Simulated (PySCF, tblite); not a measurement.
# C₄H₄F₂O₃: geometry, infrared bands and NMR shifts

Wanted: the infrared bands and NMR shifts of C₄H₄F₂O₃ (`C[C@@H]1OC(=O)OC1(F)F`), by calculation.

Programs: tblite 0.8.0 and PySCF 2.14.0, with density-fitted response routines of our own. Each step states its level of theory. These are calculated values for one molecule in the gas phase, unless marked as measured. Atoms count from 0, in the outputs and in this text.

**1. The molecule as given**

13 atoms, charge 0, multiplicity 1; geometry from: force field or distance geometry start.

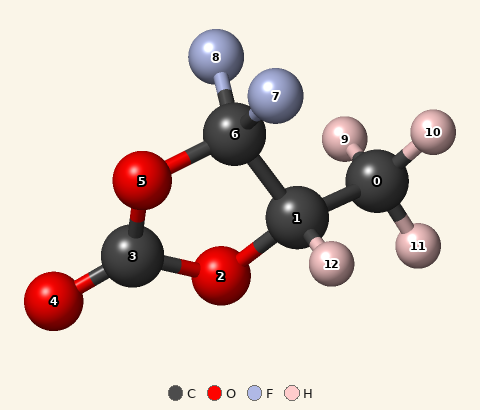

As it starts; carbon dark grey, oxygen red, fluorine light blue, hydrogen pink, atoms numbered; sticks join atoms by distance.

**2. Relaxing the molecule with GFN2-xTB**

The job: settings as JSON, then the geometry in Å.

```
{"job": {"kind": "relax", "xc": "GFN2-xTB", "basis": "xTB"}, "charge": 0, "multiplicity": 1}
C     -1.611900    -0.403800     0.155000
C     -0.301800     0.025400    -0.457300
O      0.578200    -1.091100    -0.620200
C      1.836900    -0.603200    -0.422200
O      2.845800    -1.260200    -0.624400
O      1.835700     0.678000     0.022900
C      0.522300     0.916500     0.423700
F      0.231400     2.220700     0.260900
F      0.423600     0.614900     1.740000
H     -1.477500    -0.946100     1.099700
H     -2.266800     0.461700     0.343100
H     -2.146800    -1.089500    -0.518200
H     -0.473400     0.477300    -1.420500
```

Command:

```console
> OMP_NUM_THREADS=1 python probes_run.py task.json out
```

The driver reads the jobs from task.json and runs them one after another.

**Question.** This job is followed by: GFN2-xTB harmonic vibrations, gas phase; GIAO PBE0/pcSseg-1 NMR shielding, non-relativistic, gas phase. Predict these results of the whole session: strongest single infrared mode (GFN2-xTB); zero-point energy (GFN2-xTB); 13C shifts against TMS (PBE0/pcSseg-1); 1H shifts against TMS (PBE0/pcSseg-1, means over atoms taken as alike); 17O shifts against H2O (PBE0/pcSseg-1); 19F shifts against CFCl3 (PBE0/pcSseg-1).

As calculated:

```
                                                              quantity                         value
                             strongest single infrared mode (GFN2-xTB)         1904 cm⁻¹, 744 km/mol
                                          zero-point energy (GFN2-xTB)                 52.3 kcal/mol
                                13C shifts against TMS (PBE0/pcSseg-1)  152.3, 133.7, 83.2, 17.9 ppm
1H shifts against TMS (PBE0/pcSseg-1, means over atoms taken as alike)                4.79, 1.57 ppm
                                17O shifts against H2O (PBE0/pcSseg-1)       316.7, 222.2, 181.3 ppm
                              19F shifts against CFCl3 (PBE0/pcSseg-1)             -81.4, -101.3 ppm
```

What this shows: Over 69 steps the energy fell by 0.351 eV; of the close pairs, C1–C6 changed most, 1.500 to 1.551 Å. All 33 modes are real, so the xTB geometry is a minimum. The strongest single mode, at 1904 cm⁻¹, moves mainly C3 and O4. GFN2-xTB is a fitted tight-binding method: band positions and strengths are rough. Its intensities can rank the bands wrongly. The most deshielded carbon is C3 (carbonate carbon), at 152.3 ppm: it is a carbonyl in resonance with an O or N lone pair, the region of acids, esters and amides. The most deshielded hydrogen is H12 (hydrogen on an sp3 CH bonded to O), at 4.79 ppm: its carbon carries O, which withdraws density. At PBE0/pcSseg-1: The widest tensor belongs to O4: span 423 ppm, with a paramagnetic part of -376 ppm.

Wall time with 13 atoms in the input: PBE0/pcSseg-1 NMR shielding in PySCF, 22 s, on one thread of Intel Xeon Platinum 8488C. The hosts were shared, so the times are rough.
